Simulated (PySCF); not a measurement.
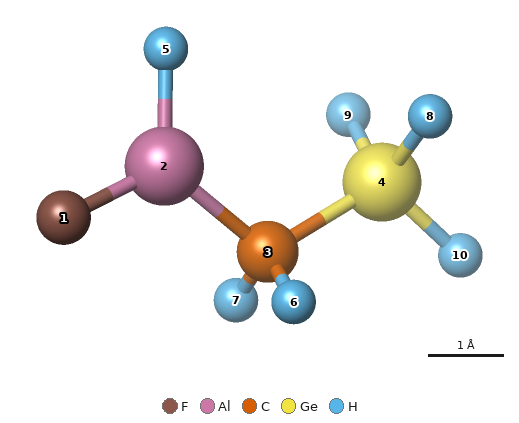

**Figure 1.** The structure as given in the input (ball-and-stick view, seen at a tilt; atoms are numbered from 1 in the order of the input). Sticks mark near contacts. Bond lengths as drawn: Al–C 1.94 Å, Al–F 1.67 Å, Al–H 1.58 Å, C–Ge 1.96 Å, C–H 1.10 Å and Ge–H 1.54 Å.

## Core-level calculation of CH$_{6}$AlFGe

The run: core-level calculation of CH$_{6}$AlFGe, SMILES [F][AlH][CH2][GeH3]. Method and program: delta-SCF UKS HF, pcX-2 on the ionised atom, pcseg-1 elsewhere, spin-free X2C (PySCF 2.14.0).

Figures and captions count atoms from 1; the log counts them from 0 in places.

**Log**
```
ground state, core basis on atom 0 (F), 134 functions
  cycle   1  E = -2475.53841868  |g| = 5.68e-01
  cycle   2  E = -2475.59580558  |g| = 3.95e-01
  cycle   3  E = -2475.61693272  |g| = 4.20e-02
  cycle   4  E = -2475.61792755  |g| = 8.15e-03
  cycle   5  E = -2475.61795848  |g| = 1.83e-03
  cycle   6  E = -2475.61796049  |g| = 4.97e-04
  E(ground) = -2475.61796049 Eh
hole in F 1s of atom 0
  cycle   1  E = -2449.35121772  |g| = 2.56e+00
  cycle   2  E = -2450.02767430  |g| = 1.15e+00
  cycle   3  E = -2450.23911373  |g| = 7.39e-02
  cycle   4  E = -2450.24057281  |g| = 1.69e-02
  cycle   5  E = -2450.24077448  |g| = 6.74e-03
  cycle   6  E = -2450.24080736  |g| = 2.34e-03
  cycle   7  E = -2450.24081111  |g| = 4.42e-04
  E(ion) = -2450.24081111 Eh   <S^2> = 0.7606   hole on atom = 1.000   binding energy = 690.547 eV
ground state, core basis on atom 1 (Al), 145 functions
  cycle   1  E = -2475.61539957  |g| = 8.11e-02
  cycle   2  E = -2475.61586584  |g| = 3.48e-02
  cycle   3  E = -2475.61603361  |g| = 9.09e-03
  cycle   4  E = -2475.61604765  |g| = 6.48e-04
  cycle   5  E = -2475.61604787  |g| = 1.61e-04
  E(ground) = -2475.61604787 Eh
hole in Al 1s of atom 1
  cycle   1  E = -2417.00655499  |g| = 3.95e+00
  cycle   2  E = -2417.90441938  |g| = 9.42e-01
  cycle   3  E = -2417.97701195  |g| = 8.70e-02
  cycle   4  E = -2417.97876579  |g| = 4.26e-02
  cycle   5  E = -2417.97939609  |g| = 7.32e-03
  cycle   6  E = -2417.97945221  |g| = 2.37e-03
  cycle   7  E = -2417.97946084  |g| = 1.16e-03
  cycle   8  E = -2417.97946325  |g| = 5.09e-04
  cycle   9  E = -2417.97946383  |g| = 2.34e-04
  E(ion) = -2417.97946383 Eh   <S^2> = 0.7537   hole on atom = 1.000   binding energy = 1568.371 eV
hole in Al 2p of atom 1
  cycle   1  E = -2472.39787265  |g| = 1.06e+00
  cycle   2  E = -2472.63458017  |g| = 3.17e-01
  cycle   3  E = -2472.64930508  |g| = 4.47e-02
  cycle   4  E = -2472.65008212  |g| = 2.32e-02
  cycle   5  E = -2472.65033098  |g| = 5.11e-03
  cycle   6  E = -2472.65037029  |g| = 1.61e-03
  cycle   7  E = -2472.65037481  |g| = 7.61e-04
  cycle   8  E = -2472.65037577  |g| = 3.46e-04
  E(ion) = -2472.65037577 Eh   <S^2> = 0.7523   hole on atom = 1.003   binding energy = 80.700 eV
  2p3/2 = 80.514 eV   2p1/2 = 80.918 eV
ground state, core basis on atom 2 (C), 134 functions
  cycle   1  E = -2475.56744760  |g| = 2.94e-02
  cycle   2  E = -2475.56757611  |g| = 5.30e-03
  cycle   3  E = -2475.56758447  |g| = 2.65e-03
  cycle   4  E = -2475.56758625  |g| = 5.62e-04
  cycle   5  E = -2475.56758642  |g| = 1.85e-04
  E(ground) = -2475.56758642 Eh
hole in C 1s of atom 2
  cycle   1  E = -2464.34329529  |g| = 1.50e+00
  cycle   2  E = -2464.67709028  |g| = 8.42e-01
  cycle   3  E = -2464.91753661  |g| = 1.06e-01
  cycle   4  E = -2464.92238450  |g| = 2.10e-02
  cycle   5  E = -2464.92295243  |g| = 1.39e-02
  cycle   6  E = -2464.92326440  |g| = 7.81e-03
  cycle   7  E = -2464.92340910  |g| = 2.17e-03
  cycle   8  E = -2464.92342017  |g| = 5.68e-04
  cycle   9  E = -2464.92342078  |g| = 2.07e-04
  E(ion) = -2464.92342078 Eh   <S^2> = 0.7879   hole on atom = 1.000   binding energy = 289.643 eV
```

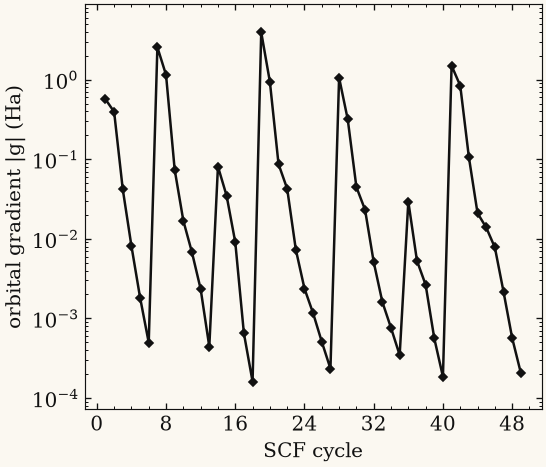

**Figure 2.** Convergence of the self-consistent field: orbital gradient |g| against the SCF cycle. All cycles printed in the log are drawn one after another.

This output came from the following input.

**Input file**
```
{"job": {"kind": "xps", "xc": "HF"}, "charge": 0, "multiplicity": 1}
F      3.146477    -0.281606    -0.946389
Al     1.759953     0.336238    -0.250317
C      0.107756    -0.674401    -0.394103
Ge    -1.442967     0.168878     0.447100
H      1.929622     1.726343     0.482685
H     -0.120330    -0.855351    -1.459797
H      0.252488    -1.673393     0.055123
H     -1.700485     1.548587    -0.191547
H     -1.172900     0.378561     1.950753
H     -2.709248    -0.694833     0.285682
```

The first line tells a small driver script what to run in PySCF; the rest is the geometry in Å.

Launch command:
```bash
OMP_NUM_THREADS=1 python <driver script> task.json out
```

**Key numbers**

| quantity | value |
| --- | --- |
| outcome | converged |
| hardware | 1 CPU thread, shared host |
| wall time | 14 s |
| peak memory | 0.53 GiB |

Hardware used: one thread of Arm Neoverse V2. The machine was shared with other jobs.
